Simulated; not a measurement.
# HgSe: a phonon dispersion with imaginary modes

HgSe, hexagonal, space group P6₃/mmc (No. 194), a = 4.584 Å and c = 6.682 Å. Frequencies computed with PBE by linear response on a 3 × 3 × 2 mesh of wavevectors (a plane-wave cutoff of 420 eV and 12 × 12 × 6 k-points), at the computed lattice constants.

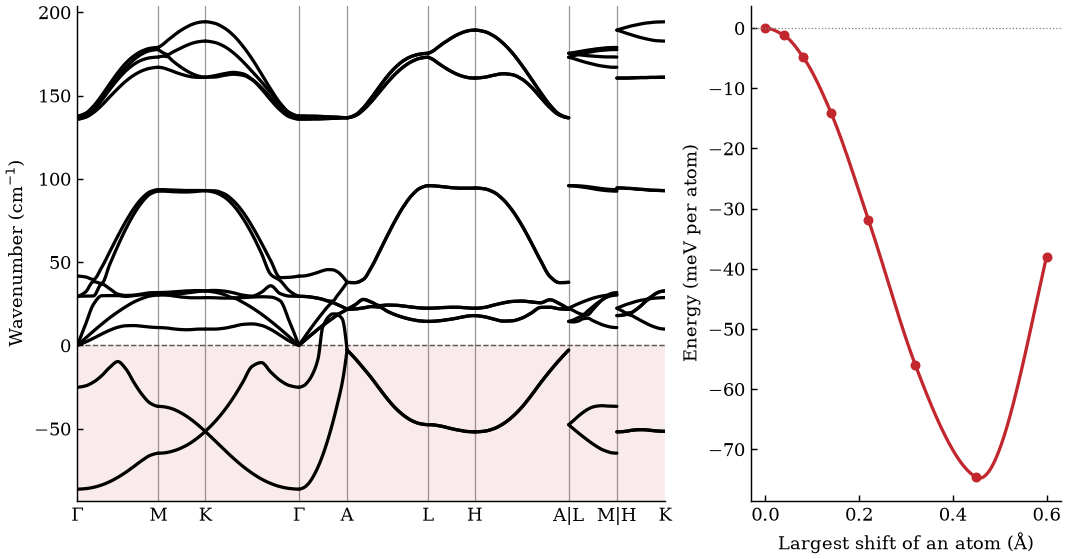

What lies below zero in the plot are imaginary frequencies. Two branches dip below zero; the softest mode has 86.3i cm⁻¹, at Γ. In the harmonic approximation the energy therefore falls when the atoms are displaced along that mode, so this structure of HgSe isn't a minimum of the energy with PBE. The right-hand panel shows the energy as the atoms are moved along this pattern in the fixed cell: it falls to −74.7 meV per atom at a shift of about 0.45 Å and then rises again, one side of a double well. Interpolated over the whole Brillouin zone, roughly 15 % of the modes are imaginary.

This is a hypothetical crystal: its structure was drawn up for calculations, not measured. Its layers are held together partly by dispersion forces, which PBE leaves out, so spacings and soft modes between them are uncertain.

Measured cost: 12 min on 4 threads of Arm Neoverse V2, shared host (DFPT phonons, PBE, HgSe, 4 atoms, k-mesh 12×12×6, cutoff 420 eV, q-mesh 3×3×2).
